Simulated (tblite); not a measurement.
Run report: C₄H₇BO₂Si, geometry relaxation

- system: C₄H₇BO₂Si
- method: GFN2-xTB geometry optimisation, gas phase (tblite 0.8.0)

It belongs to a series of runs on one base structure; here: constitutional isomer.

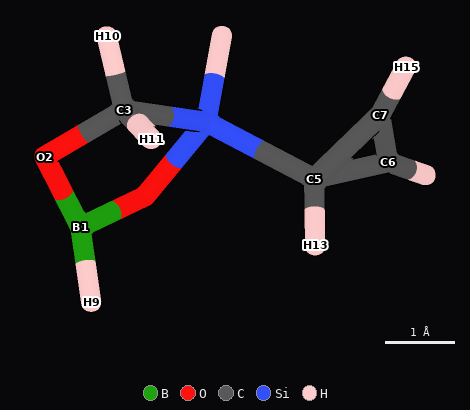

*The structure as given in the input (stick view, seen at a tilt; atoms are numbered from 1 in the order of the input).*

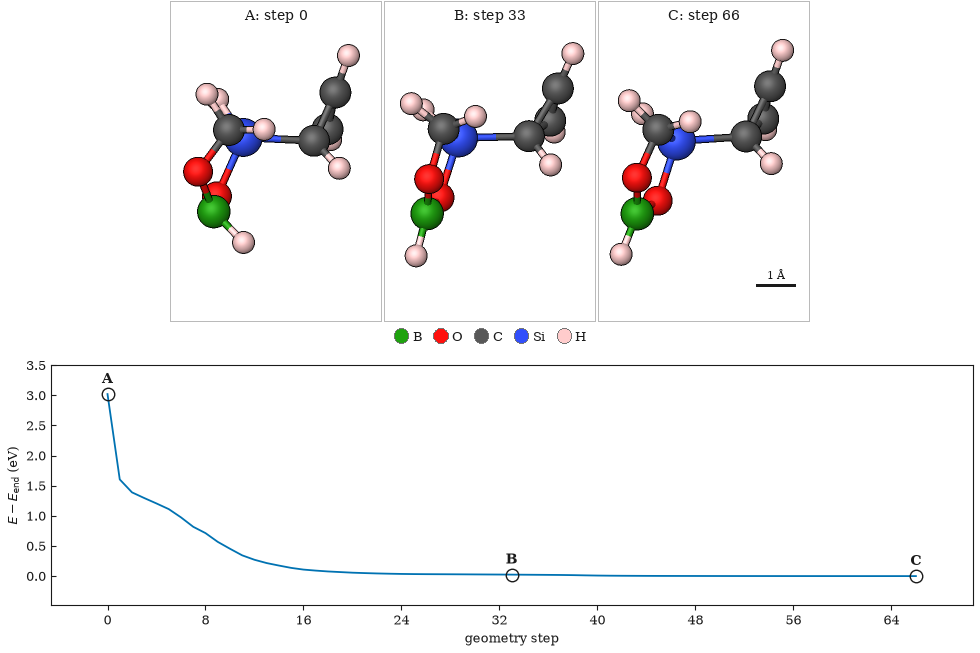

*Frames of the relaxation (ball-and-stick view, seen at a tilt) above the curves, on which the letters mark them (steps are counted from 0).*

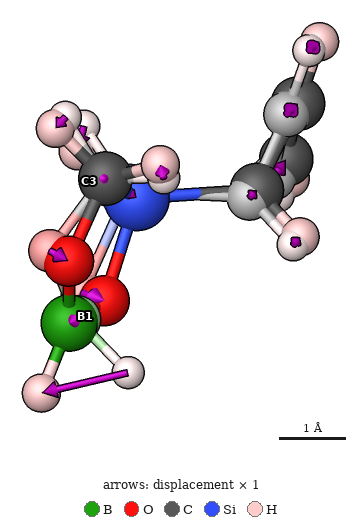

*Start (faint) and end (solid) with the displacements as pink arrows, at true length (ball-and-stick view, seen at a tilt). The two geometries are laid on each other by the best rigid fit.*

The atom that moves furthest after the best rigid fit is H9 (1.36 Å). By element the largest moves are H 1.36 Å, O 0.49 Å, C 0.37 Å, B 0.21 Å, Si 0.17 Å. Among the contacts that change: C6–C7 1.454 → 1.292 Å, B1–O2 1.488 → 1.338 Å, C5–C6 1.398 → 1.515 Å, C5–C7 1.406 → 1.514 Å. Among the angles that change: B1–O8–Si4 98.4° → 113.3°, C6–C5–C7 62.5° → 50.5°, B1–O2–C3 102.8° → 114.6°. The energy falls by 3.022 eV in 66 geometry steps. Largest force component: 6 eV/Å at the start, 0.008 eV/Å at the end. (Atoms are counted from 1 in the order of the input.)

The input that produced these results follows, with the program's output.

### The input
```
{"job": {"kind": "relax", "xc": "GFN2-xTB", "basis": "xTB"}, "charge": 0, "multiplicity": 1}
B     -1.857300    -1.604800     0.330000
O     -2.661000    -0.405100    -0.030700
C     -1.693800     0.614100    -0.085800
Si    -0.101400    -0.210000    -0.520500
C      1.192000     0.111900     0.802100
C      2.494900    -0.085600     0.335300
C      1.963100     1.253900     0.524700
O     -0.631400    -1.827000    -0.424800
H     -1.855300    -1.924200     1.471300
H     -1.983800     1.333800    -0.885000
H     -1.634500     1.145400     0.884600
H      0.349600     0.114800    -1.868400
H      1.026600    -0.101100     1.880700
H      3.316000    -0.745300     0.050000
H      2.071700     2.337200     0.493000
```

The first line tells a small driver script what to run in tblite; the rest is the geometry in Å.

Command:
```bash
OMP_NUM_THREADS=1 python <driver script> task.json out
```

### What the program printed
```
step      E/eV     max force
  0    -629.61642    6.771
  1    -631.03344    1.728
  2    -631.24819    2.828
  3    -631.34242    1.872
  4    -631.43232    0.996
  5    -631.52600    1.041
  6    -631.66348    1.673
  7    -631.81976    1.553
  8    -631.92436    1.098
  9    -632.06972    1.032
 10    -632.18437    1.466
 11    -632.29387    1.309
 12    -632.36708    0.622
 13    -632.42201    0.547
 14    -632.46336    0.774
 15    -632.50201    0.654
 16    -632.52992    0.389
 17    -632.54671    0.466
 18    -632.56099    0.325
 19    -632.57127    0.228
 20    -632.58143    0.256
 21    -632.58813    0.214
 22    -632.59399    0.175
 23    -632.59848    0.161
 24    -632.60216    0.129
 25    -632.60460    0.109
 26    -632.60601    0.088
 27    -632.60691    0.078
 28    -632.60782    0.111
 29    -632.60892    0.114
 30    -632.61011    0.091
 31    -632.61121    0.085
 32    -632.61227    0.087
 33    -632.61349    0.116
 34    -632.61494    0.118
 35    -632.61642    0.096
 36    -632.61781    0.094
 37    -632.61944    0.121
 38    -632.62202    0.188
 39    -632.62576    0.214
 40    -632.62908    0.162
 41    -632.63121    0.119
 42    -632.63262    0.095
 43    -632.63357    0.102
 44    -632.63448    0.087
 45    -632.63509    0.056
 46    -632.63545    0.053
 47    -632.63575    0.049
 48    -632.63607    0.047
 49    -632.63641    0.047
 50    -632.63670    0.035
 51    -632.63692    0.035
 52    -632.63708    0.030
 53    -632.63721    0.033
 54    -632.63734    0.037
 55    -632.63747    0.026
 56    -632.63757    0.025
 57    -632.63764    0.023
 58    -632.63769    0.020
 59    -632.63776    0.021
 60    -632.63784    0.022
 61    -632.63791    0.019
 62    -632.63795    0.016
 63    -632.63798    0.017
 64    -632.63801    0.015
 65    -632.63804    0.012
 66    -632.63806    0.009
```

### Trajectory as extended XYZ (Å, eV, eV/Å), 7 of the 67 frames kept, from step=0 to step=66
```
15
Properties=species:S:1:pos:R:3:forces:R:3 step=0 energy=-629.61642
B    -1.8573   -1.6048    0.3300    0.8260   1.6400  -0.7230
O    -2.6610   -0.4051   -0.0307    1.2580  -2.3400   0.8670
C    -1.6938    0.6141   -0.0858   -0.9060   1.4610  -0.5760
Si   -0.1014   -0.2100   -0.5205    0.4970  -2.0760  -0.2750
C     1.1920    0.1119    0.8021   -5.8440  -2.6110   2.2070
C     2.4949   -0.0856    0.3353    2.7640   5.9800  -0.6190
C     1.9631    1.2539    0.5247    5.7400  -2.3480  -1.7710
O    -0.6314   -1.8270   -0.4248   -1.9570   2.0610   1.1870
H    -1.8553   -1.9242    1.4713   -0.5340  -0.6530  -0.6530
H    -1.9838    1.3338   -0.8850   -0.1780  -0.1870   0.6000
H    -1.6345    1.1454    0.8846   -0.3000  -0.1190  -0.3200
H     0.3496    0.1148   -1.8684    0.0000  -0.2090  -0.0380
H     1.0266   -0.1011    1.8807   -0.5280  -0.2450  -0.1690
H     3.3160   -0.7453    0.0500   -0.8360   0.7830   0.2950
H     2.0717    2.3372    0.4930   -0.0010  -1.1370  -0.0120
15
Properties=species:S:1:pos:R:3:forces:R:3 step=11 energy=-632.29387
B    -1.9140   -1.5738    0.4494   -0.0930   0.0750   0.0980
O    -2.5744   -0.4119    0.3124   -0.2700   0.3430   0.0710
C    -1.7740    0.7037   -0.1489    0.2400  -0.4610   0.3240
Si   -0.0949   -0.1786   -0.5888    0.2870   0.1950   0.3220
C     1.2226    0.1178    0.7420    0.9750   0.5740  -0.1710
C     2.7332    0.0684    0.4195   -1.0710   0.7400  -0.1340
C     2.2374    1.2656    0.5844   -0.2150  -1.1660  -0.2280
O    -0.7050   -1.6366   -0.1742    0.2470  -0.3800  -0.0620
H    -2.2654   -2.4340    1.1818   -0.1450   0.2040  -0.5170
H    -2.2900    1.2999   -0.9115   -0.0330  -0.4090   0.1810
H    -1.6564    1.3081    0.7571   -0.0010   0.2620  -0.2040
H     0.3794   -0.0907   -1.9699   -0.2130  -0.1160   0.0790
H     0.9291   -0.1638    1.7666    0.1800   0.1580  -0.3160
H     3.4941   -0.5899    0.0675   -0.0440   0.1320   0.2970
H     2.2740    2.3239    0.4694    0.1550  -0.1510   0.2610
15
Properties=species:S:1:pos:R:3:forces:R:3 step=22 energy=-632.59399
B    -1.9564   -1.5788    0.4485   -0.0160  -0.0240  -0.0480
O    -2.5353   -0.3719    0.4942   -0.0380  -0.0860  -0.0880
C    -1.7554    0.6857   -0.0749    0.0670  -0.0160   0.0390
Si   -0.0942   -0.2013   -0.5316    0.0350  -0.0380  -0.0030
C     1.2840    0.1838    0.6920   -0.1300  -0.0040  -0.0020
C     2.7546    0.1203    0.3442    0.0790  -0.1360   0.0330
C     2.2800    1.3080    0.5211    0.0310   0.1150   0.1180
O    -0.7061   -1.6681   -0.1021   -0.0450   0.1530  -0.0510
H    -2.4943   -2.5181    0.8703   -0.0810  -0.0650   0.0430
H    -2.3300    1.1000   -0.9122    0.1340  -0.0400   0.1050
H    -1.6616    1.4556    0.6962   -0.0170   0.0390  -0.0860
H     0.2412   -0.2129   -1.9556   -0.0880  -0.0090   0.0740
H     1.0152   -0.0965    1.7178    0.1180   0.0960  -0.0070
H     3.5498   -0.5593    0.1588   -0.0240   0.0700  -0.0650
H     2.4041    2.3614    0.5900   -0.0230  -0.0550  -0.0640
15
Properties=species:S:1:pos:R:3:forces:R:3 step=33 energy=-632.61349
B    -1.9881   -1.5914    0.4210   -0.0280  -0.0490   0.0200
O    -2.5562   -0.3805    0.4728    0.0610   0.0150  -0.0480
C    -1.7422    0.6754   -0.0551    0.0340  -0.0150  -0.0190
Si   -0.0830   -0.2187   -0.4882   -0.0760   0.0870  -0.0130
C     1.2982    0.1926    0.7224    0.0480   0.0010  -0.0280
C     2.7655    0.1233    0.3472   -0.0330   0.0560   0.0450
C     2.2960    1.3139    0.5270   -0.0280  -0.0580  -0.0540
O    -0.7234   -1.6789   -0.0992   -0.0150   0.0000   0.0600
H    -2.5428   -2.5331    0.8258   -0.0340   0.0020  -0.0250
H    -2.2660    1.0849   -0.9222    0.0000   0.0220   0.0230
H    -1.6787    1.4602    0.7021   -0.0330  -0.0410   0.0070
H     0.1872   -0.2167   -1.9238    0.0510   0.0000   0.0230
H     1.0496   -0.0555    1.7586    0.0760  -0.0140   0.0190
H     3.5635   -0.5347    0.1137   -0.0070  -0.0380   0.0000
H     2.4160    2.3670    0.5546   -0.0160   0.0340  -0.0100
15
Properties=species:S:1:pos:R:3:forces:R:3 step=44 energy=-632.63448
B    -2.0481   -1.6084    0.3759   -0.0320  -0.0380   0.0200
O    -2.6213   -0.4005    0.3564    0.0260   0.0270  -0.0190
C    -1.7489    0.6657   -0.0380    0.0240  -0.0080  -0.0020
Si   -0.0734   -0.2359   -0.3775   -0.0380   0.0720   0.0300
C     1.3435    0.1941    0.7785    0.0620   0.0190  -0.0040
C     2.7826    0.1401    0.3048   -0.0330   0.0410   0.0240
C     2.2990    1.3270    0.4697    0.0080  -0.0460  -0.0290
O    -0.7226   -1.6859    0.0297   -0.0540  -0.0260  -0.0100
H    -2.6637   -2.5482    0.6908    0.0430   0.0060  -0.0260
H    -2.1896    1.1377   -0.9188   -0.0100   0.0100   0.0160
H    -1.7445    1.4014    0.7695    0.0040  -0.0160   0.0020
H     0.2388   -0.2160   -1.8073    0.0210  -0.0540   0.0060
H     1.1846   -0.0253    1.8369   -0.0200   0.0050  -0.0070
H     3.5722   -0.5215    0.0517   -0.0050   0.0050  -0.0110
H     2.3871    2.3836    0.4342    0.0050   0.0020   0.0110
15
Properties=species:S:1:pos:R:3:forces:R:3 step=55 energy=-632.63747
B    -2.0647   -1.6098    0.3625    0.0180  -0.0090   0.0020
O    -2.6352   -0.3995    0.3353    0.0200  -0.0100  -0.0140
C    -1.7507    0.6670   -0.0304   -0.0140   0.0040   0.0040
Si   -0.0745   -0.2364   -0.3545    0.0100  -0.0170   0.0070
C     1.3525    0.2017    0.7882   -0.0130   0.0110   0.0020
C     2.7846    0.1457    0.2960   -0.0040  -0.0150   0.0030
C     2.3014    1.3327    0.4552   -0.0060   0.0160   0.0040
O    -0.7325   -1.6858    0.0475   -0.0090   0.0100   0.0040
H    -2.6777   -2.5583    0.6500   -0.0130   0.0120  -0.0030
H    -2.1803    1.1587   -0.9059    0.0070  -0.0020   0.0030
H    -1.7543    1.3877    0.7907    0.0200  -0.0070   0.0060
H     0.2621   -0.2630   -1.7794   -0.0060   0.0000   0.0040
H     1.2048   -0.0061    1.8507   -0.0070   0.0010  -0.0170
H     3.5707   -0.5160    0.0322   -0.0070   0.0030  -0.0030
H     2.3894    2.3893    0.4183    0.0040   0.0020  -0.0020
15
Properties=species:S:1:pos:R:3:forces:R:3 step=66 energy=-632.63806
B    -2.0665   -1.6121    0.3585    0.0020   0.0040   0.0020
O    -2.6352   -0.4014    0.3240    0.0010   0.0020  -0.0040
C    -1.7456    0.6647   -0.0282    0.0010   0.0060   0.0000
Si   -0.0725   -0.2423   -0.3515   -0.0030  -0.0050  -0.0020
C     1.3499    0.2087    0.7899   -0.0080   0.0050  -0.0010
C     2.7804    0.1496    0.2955    0.0020  -0.0030   0.0010
C     2.2997    1.3380    0.4526   -0.0030  -0.0020  -0.0010
O    -0.7313   -1.6892    0.0576   -0.0020  -0.0020  -0.0010
H    -2.6886   -2.5566    0.6386    0.0000  -0.0050   0.0000
H    -2.1709    1.1697   -0.8975    0.0010   0.0010  -0.0020
H    -1.7428    1.3749    0.8021    0.0030  -0.0010   0.0070
H     0.2645   -0.2776   -1.7758   -0.0030   0.0000  -0.0010
H     1.2014    0.0027    1.8521    0.0050   0.0020  -0.0010
H     3.5611   -0.5155    0.0251    0.0080   0.0030   0.0040
H     2.3919    2.3944    0.4135   -0.0040  -0.0050   0.0000
```

### Summary

| quantity | value |
| --- | --- |
| outcome | converged |
| total energy | −632.6381 eV |
| hardware | 1 CPU thread, shared host |
| wall time | 0.75 s |
| peak memory | 0.18 GiB |

Hardware: one thread of Arm Neoverse N1. The machine was shared with other jobs.
